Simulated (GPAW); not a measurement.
# 2H-ScCl2 monolayer: work function by functional and basis, part 2 of 2

Wanted: work functions and dipole of 2H-ScCl2 monolayer, with the cost of each level.

GPAW 26.7.0; GPAW, PAW setups; layer in a repeated cell with vacuum, relaxation of atoms and in-plane cell (the session's first sound run).

So far, upper work function (eV): step 3 (plane waves, PBE) 4.23; step 4 (GPAW, PAW setups) 4.66; step 5 (LDA) 4.52.

## 6. Self-consistent run: xc = "RPBE"

Level of this step: GPAW, PAW setups; slab in vacuum (GPAW).

The same geometry under RPBE, to see how far the functional moves the levels against the vacuum.

The input, run.py:

```python
import json
import numpy as np
from ase import Atoms
from gpaw import GPAW, PW

slab = Atoms(
    ['Cl', 'Sc', 'Cl'],
    positions=[
        [-0.00000, 2.02936, 9.00000],
        [0.00000, 0.00000, 10.60627],
        [-0.00000, 2.02936, 12.21253]],
    cell=[[3.51496, -0.0, 0.0], [-1.75748, 3.04405, 0.0], [0.0, 0.0, 21.2125]],
    pbc=[True, True, False])

slab.calc = GPAW(mode=PW(400), xc='RPBE', kpts={'size': (9, 9, 1), 'gamma': True},
                 occupations={'name': 'fermi-dirac', 'width': 0.05}, nbands='160%',
                 convergence={'density': 1e-05}, maxiter=200,
                 poissonsolver={'dipolelayer': 'xy'},
                 symmetry={'tolerance': 1e-3}, txt='slab.txt')
result = {}
energy = slab.get_potential_energy()
fermi = slab.calc.get_fermi_level()
v = slab.calc.get_electrostatic_potential().mean((0, 1)) - fermi
n = slab.calc.get_pseudo_density().mean((0, 1))
L = slab.cell[2, 2]
z = np.arange(len(v)) * L / len(v)
low, high = slab.positions[:, 2].min(), slab.positions[:, 2].max()
below, above = np.interp([low - 6.8, high + 6.8], z, v)
slopes = [np.interp(x, z, np.gradient(v, z)) for x in (low - 6.8, high + 6.8)]
eps = np.array([[slab.calc.get_eigenvalues(k, s) for k in range(len(slab.calc.get_ibz_k_points()))]
                for s in range(slab.calc.get_number_of_spins())]) - fermi
top, bottom = eps[eps < 0].max(), eps[eps > 0].min()
dipole = slab.get_dipole_moment()[2]
print(f'energy {energy:.4f} eV, Fermi level {fermi:.4f} eV, dipole {dipole:.5f} e A')
print(f'potential 6.8 A off the faces, from the Fermi level: lower {below:.4f} eV, upper {above:.4f} eV')
print(f'slope of the potential there: lower {slopes[0]:.5f}, upper {slopes[1]:.5f} eV/A')
print(f'nearest levels on the mesh: {top:.4f} and {bottom:.4f} eV')
print('magnetic moment', round(slab.get_magnetic_moment(), 3))
result.update(energy=energy, fermi=fermi, dipole=dipole, below=below, above=above, slopes=slopes, edges=[top, bottom],
              z=z.tolist(), v=v.tolist(), n=n.tolist(), positions=slab.positions.tolist(),
              forces=slab.get_forces(apply_constraint=False).tolist(), moments=slab.get_magnetic_moments().tolist())
json.dump(result, open('result.json', 'w'))
```

Started as:

```bash
OMP_NUM_THREADS=1 OPENBLAS_NUM_THREADS=1 python run.py
```

The log of the run:

```text
energy -13.0294 eV, Fermi level -1.1920 eV, dipole 0.00035 e A
potential 6.8 A off the faces, from the Fermi level: lower 4.1163 eV, upper 4.1107 eV
slope of the potential there: lower -0.00000, upper 0.00000 eV/A
nearest levels on the mesh: -0.0256 and 0.0061 eV
magnetic moment 0.0
```

Elapsed: 10 s, on 1 thread of AMD EPYC 9B45 (Zen 5), shared host; peak memory 0.19 GiB.

Numbers from this step:

* dipole along the normal: 3.52e-4 e·Å
* levels nearest the Fermi level on the mesh: -0.02563, 0.006078 eV from the Fermi level
* upper work function: 4.111 eV
* lower work function: 4.116 eV

The electrostatic potential energy of an electron (without an applied field's), less the Fermi level, planar mean by z:

```
z (Å)  electrostatic potential energy of an electron (without an applied field's), less the Fermi level, planar mean (eV)
    0                                                                                                                4.11
    2                                                                                                                4.12
    4                                                                                                                4.12
    6                                                                                                                4.11
    8                                                                                                                2.70
   10                                                                                                               -6.13
   12                                                                                                               -13.0
   14                                                                                                                4.01
   16                                                                                                                4.11
   18                                                                                                                4.11
   20                                                                                                                4.11
```

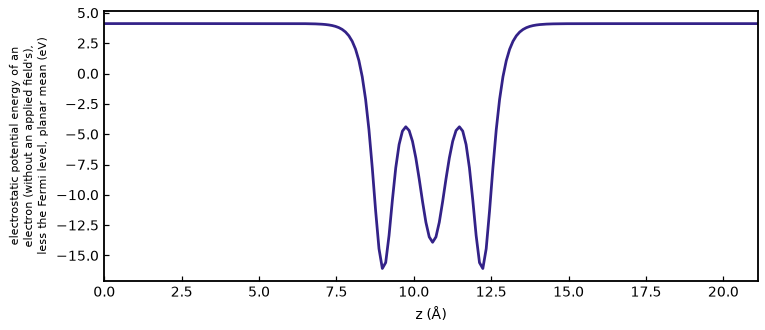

Electrostatic potential energy of an electron (without an applied field's), less the Fermi level, planar mean, plotted against z.

The upper face's work function is 4.111 eV, against 4.230 eV in the first plane-wave PBE run at this geometry.

## 7. OptPBE vdW: xc = "optPBE-vdW"

The same geometry under optPBE-vdW, to see how far the functional moves the levels against the vacuum (the van der Waals functionals take revPBE setups).

Edit run.py of step 6 so:

```diff
@@ -14,3 +14,3 @@
 
-slab.calc = GPAW(mode=PW(400), xc='RPBE', kpts={'size': (9, 9, 1), 'gamma': True},
+slab.calc = GPAW(mode=PW(400), xc='optPBE-vdW', kpts={'size': (9, 9, 1), 'gamma': True},
                  occupations={'name': 'fermi-dirac', 'width': 0.05}, nbands='160%',
```

The log of the run:

```text
energy -32.6853 eV, Fermi level -1.5035 eV, dipole 0.00035 e A
potential 6.8 A off the faces, from the Fermi level: lower 4.4651 eV, upper 4.4594 eV
slope of the potential there: lower -0.00000, upper 0.00000 eV/A
nearest levels on the mesh: -0.0265 and 0.0046 eV
magnetic moment 0.0
```

Wall time 18 s (1 thread); peak memory 0.36 GiB.

Numbers from this step:

```
levels nearest the Fermi level on the mesh : -0.02645, 0.004618 eV from the Fermi level
upper work function                        : 4.459 eV
lower work function                        : 4.465 eV
```

The upper face's work function is 4.459 eV, against 4.230 eV in the first plane-wave PBE run at this geometry.

## 8. Self-consistent run: xc = "revPBE"

The same geometry under revPBE, to see how far the functional moves the levels against the vacuum.

Edit run.py of step 7 so:

```diff
@@ -14,3 +14,3 @@
 
-slab.calc = GPAW(mode=PW(400), xc='optPBE-vdW', kpts={'size': (9, 9, 1), 'gamma': True},
+slab.calc = GPAW(mode=PW(400), xc='revPBE', kpts={'size': (9, 9, 1), 'gamma': True},
                  occupations={'name': 'fermi-dirac', 'width': 0.05}, nbands='160%',
```

The log of the run:

```text
energy -13.1102 eV, Fermi level -1.2021 eV, dipole 0.00035 e A
potential 6.8 A off the faces, from the Fermi level: lower 4.1183 eV, upper 4.1127 eV
slope of the potential there: lower -0.00000, upper 0.00000 eV/A
nearest levels on the mesh: -0.0260 and 0.0066 eV
magnetic moment 0.0
```

The job ended after 11 s (1 thread; peak memory 0.2 GiB).

Numbers from this step:

- dipole along the normal: 3.53e-4 e·Å
- levels nearest the Fermi level on the mesh: -0.02595, 0.006612 eV from the Fermi level
- upper work function: 4.113 eV
- lower work function: 4.118 eV

The electrostatic potential energy of an electron (without an applied field's), less the Fermi level, planar mean by z:

```
z (Å)  electrostatic potential energy of an electron (without an applied field's), less the Fermi level, planar mean (eV)
    0                                                                                                                4.12
    2                                                                                                                4.12
    4                                                                                                                4.12
    6                                                                                                                4.12
    8                                                                                                                2.71
   10                                                                                                               -6.09
   12                                                                                                               -13.0
   14                                                                                                                4.02
   16                                                                                                                4.11
   18                                                                                                                4.11
   20                                                                                                                4.11
```

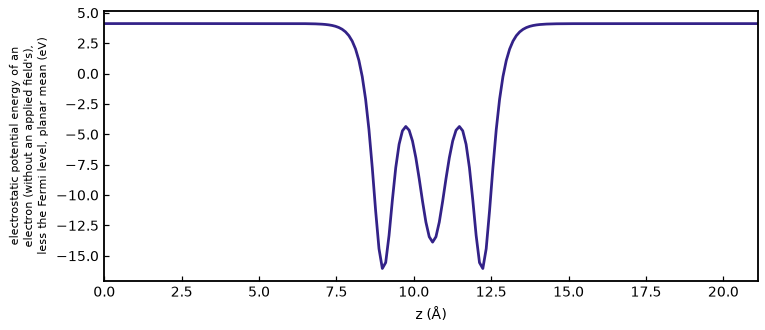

Electrostatic potential energy of an electron (without an applied field's), less the Fermi level, planar mean against z.

The upper face's work function is 4.113 eV, against 4.230 eV in the first plane-wave PBE run at this geometry.

## 9. Real-space grid: mode = "fd"

A real-space grid is a second complete basis, so it checks the plane-wave result.

Edit run.py of step 8 so:

```diff
@@ -3,3 +3,3 @@
 from ase import Atoms
-from gpaw import GPAW, PW
+from gpaw import GPAW
 
@@ -14,3 +14,3 @@
 
-slab.calc = GPAW(mode=PW(400), xc='revPBE', kpts={'size': (9, 9, 1), 'gamma': True},
+slab.calc = GPAW(mode='fd', h=0.18, xc='PBE', kpts={'size': (9, 9, 1), 'gamma': True},
                  occupations={'name': 'fermi-dirac', 'width': 0.05}, nbands='160%',
```

The log of the run:

```text
energy -13.8560 eV, Fermi level -4.2361 eV, dipole 0.00033 e A
potential 6.8 A off the faces, from the Fermi level: lower 4.2389 eV, upper 4.2332 eV
slope of the potential there: lower -0.00000, upper 0.00000 eV/A
nearest levels on the mesh: -0.0264 and 0.0072 eV
magnetic moment 0.0
```

Wall time 43 s (1 thread); peak memory 0.35 GiB.

Numbers from this step:

```
dipole along the normal                    : 3.27e-4 e·Å
levels nearest the Fermi level on the mesh : -0.02643, 0.007208 eV from the Fermi level
upper work function                        : 4.233 eV
lower work function                        : 4.239 eV
```

Electrostatic potential energy of an electron (without an applied field's), less the Fermi level, planar mean against z:

```
z (Å)  electrostatic potential energy of an electron (without an applied field's), less the Fermi level, planar mean (eV)
    0                                                                                                                4.24
    2                                                                                                                4.24
    4                                                                                                                4.24
    6                                                                                                                4.24
    8                                                                                                                2.81
   10                                                                                                               -5.96
   12                                                                                                               -12.8
   14                                                                                                                4.14
   16                                                                                                                4.23
   18                                                                                                                4.23
   20                                                                                                                4.23
```

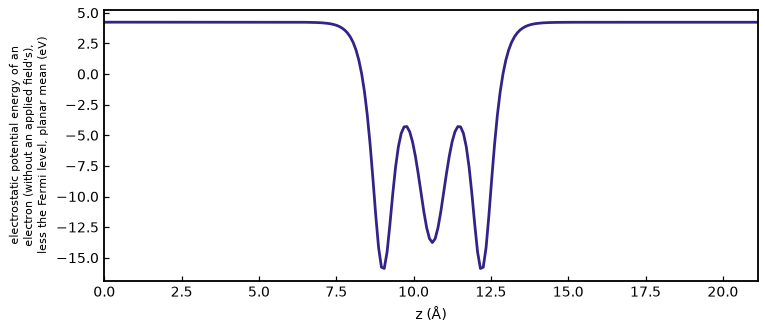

Electrostatic potential energy of an electron (without an applied field's), less the Fermi level, planar mean, plotted against z.

The upper face's work function is 4.233 eV, against 4.230 eV in the first plane-wave PBE run at this geometry.

## 10. Atomic orbitals: mode = "lcao"

Atom-centred orbitals end a few angstrom from the surface, which tests how much the density's tail matters.

Edit run.py of step 9 so:

```diff
@@ -14,4 +14,4 @@
 
-slab.calc = GPAW(mode='fd', h=0.18, xc='PBE', kpts={'size': (9, 9, 1), 'gamma': True},
-                 occupations={'name': 'fermi-dirac', 'width': 0.05}, nbands='160%',
+slab.calc = GPAW(mode='lcao', basis='dzp', h=0.18, xc='PBE', kpts={'size': (9, 9, 1), 'gamma': True},
+                 occupations={'name': 'fermi-dirac', 'width': 0.05}, nbands='120%',
                  convergence={'density': 1e-05}, maxiter=200,
```

The log of the run:

```text
energy -13.2198 eV, Fermi level -4.2585 eV, dipole 0.00033 e A
potential 6.8 A off the faces, from the Fermi level: lower 4.2613 eV, upper 4.2557 eV
slope of the potential there: lower -0.00000, upper -0.00000 eV/A
nearest levels on the mesh: -0.0268 and 0.0076 eV
magnetic moment 0.0
```

Elapsed: 27 s, on 1 thread; peak memory 0.24 GiB.

This step gave:

```yaml
levels_nearest_the_fermi_level_on_the_mesh: -0.02679, 0.007623 eV from the Fermi level
upper_work_function: 4.256 eV
lower_work_function: 4.261 eV
```

The upper face's work function is 4.256 eV, against 4.230 eV in the first plane-wave PBE run at this geometry.

## 11. Cost and result by level

Times are for 1 thread of AMD EPYC 9B45 (Zen 5), shared host. The series side by side:

```
no.         run  upper work function (eV)  lower work function (eV)   time  memory (GiB)
  1          pw                     4.230                     4.235   11 s           0.2
  2     vdW DF2                     4.656                     4.661   21 s          0.36
  3         LDA                     4.517                     4.522  9.6 s          0.19
  4        RPBE                     4.111                     4.116   10 s          0.19
  5  optPBE vdW                     4.459                     4.465   18 s          0.36
  6      revPBE                     4.113                     4.118   11 s           0.2
  7          fd                     4.233                     4.239   43 s          0.35
  8        lcao                     4.256                     4.261   27 s          0.24
```

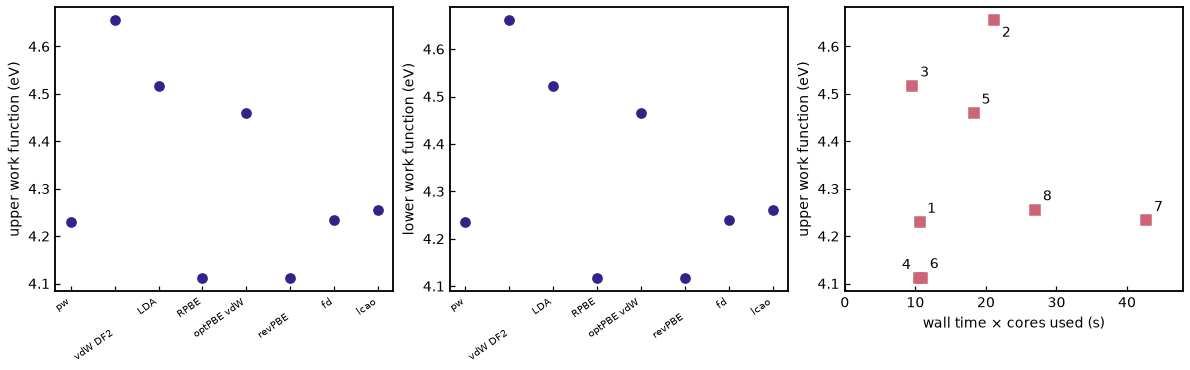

The series as plots; the last panel sets the first result against cost, with the runs numbered as in the table.

## 12. Side by side

Results and costs are gathered.

This step: comparison of work functions, dipole and cost (GPAW 26.7.0).

Ladder, by row:

```
      step  code  work function, upper (eV)  work function, lower (eV)  dipole (e Å)  wall time (s)  peak memory (GiB)  threads
        pw  GPAW                       4.23                      4.235       3.53e-4          10.59                0.2        1
   vdW-DF2  GPAW                      4.656                      4.661       3.52e-4          21.17               0.36        1
       LDA  GPAW                      4.517                      4.522       3.54e-4           9.59               0.19        1
      RPBE  GPAW                      4.111                      4.116       3.52e-4          10.45               0.19        1
optPBE-vdW  GPAW                      4.459                      4.465       3.52e-4           18.3               0.36        1
    revPBE  GPAW                      4.113                      4.118       3.53e-4          10.96                0.2        1
        fd  GPAW                      4.233                      4.239       3.27e-4          42.74               0.35        1
      lcao  GPAW                      4.256                      4.261       3.27e-4          26.99               0.24        1
```

## 13. A changed run

One more run, with changed settings.

This step: GPAW, PAW setups; slab in vacuum (GPAW 26.7.0).

Edit run.py of step 10 so:

```diff
@@ -3,3 +3,3 @@
 from ase import Atoms
-from gpaw import GPAW
+from gpaw import GPAW, PW
 
@@ -14,5 +14,5 @@
 
-slab.calc = GPAW(mode='lcao', basis='dzp', h=0.18, xc='PBE', kpts={'size': (9, 9, 1), 'gamma': True},
-                 occupations={'name': 'fermi-dirac', 'width': 0.05}, nbands='120%',
-                 convergence={'density': 1e-05}, maxiter=200,
+slab.calc = GPAW(mode=PW(400), xc='PBE', kpts={'size': (9, 9, 1), 'gamma': True},
+                 occupations={'name': 'fermi-dirac', 'width': 0.05}, nbands='160%',
+                 convergence={'density': 1e-05}, maxiter=75,
                  poissonsolver={'dipolelayer': 'xy'},
@@ -27,4 +27,4 @@
 low, high = slab.positions[:, 2].min(), slab.positions[:, 2].max()
-below, above = np.interp([low - 6.8, high + 6.8], z, v)
-slopes = [np.interp(x, z, np.gradient(v, z)) for x in (low - 6.8, high + 6.8)]
+below, above = np.interp([low - 1.0, high + 1.0], z, v)
+slopes = [np.interp(x, z, np.gradient(v, z)) for x in (low - 1.0, high + 1.0)]
 eps = np.array([[slab.calc.get_eigenvalues(k, s) for k in range(len(slab.calc.get_ibz_k_points()))]
@@ -34,3 +34,3 @@
 print(f'energy {energy:.4f} eV, Fermi level {fermi:.4f} eV, dipole {dipole:.5f} e A')
-print(f'potential 6.8 A off the faces, from the Fermi level: lower {below:.4f} eV, upper {above:.4f} eV')
+print(f'potential 1.0 A off the faces, from the Fermi level: lower {below:.4f} eV, upper {above:.4f} eV')
 print(f'slope of the potential there: lower {slopes[0]:.5f}, upper {slopes[1]:.5f} eV/A')
```

The log of the run:

```text
energy -13.8771 eV, Fermi level -1.3151 eV, dipole 0.00035 e A
potential 1.0 A off the faces, from the Fermi level: lower 2.8180 eV, upper 2.8125 eV
slope of the potential there: lower -4.99342, upper 4.99298 eV/A
nearest levels on the mesh: -0.0265 and 0.0073 eV
magnetic moment 0.0
```

Elapsed: 9.8 s, on 1 thread; peak memory 0.2 GiB.

The run finished. A setting was moved off its sound value on purpose, so it serves as a test and not as the result.

The fault put into the input: the potential probed 1 A off the face (probe = 1.0).

## 14. Results

| Quantity | Value |
| --- | --- |
| work function, upper and lower face | 4.230 and 4.235 eV |
| dipole along the normal | 3.5e-4 e Å |

With plane waves and PBE the work function is 4.23 eV on the upper face and 4.24 eV on the lower. Over the sound runs of the table the upper face's work function spans 4.111 (RPBE) to 4.656 eV (vdW-DF2). The small printed dipole stands for a step of -6.0 meV from the lower to the upper face, and the probes find -5.6 meV; values this small are near the numerical noise of both. The cell holds an odd number of electrons, so without spin polarisation it must come out metallic and without a moment, whatever its true state. The layer's cell and atoms come from the relaxation; spin-orbit coupling and temperature are left out.

[Logs are printed without paths, hosts, clocks, repeated set-up lines and the standing remarks that a program may print on its own settings, such as how far it seeks lower states.]

[Hosts, paths, dates, database ids (printed as entryN), source tags and the programs' standing remarks are cut or masked in the printed files.]
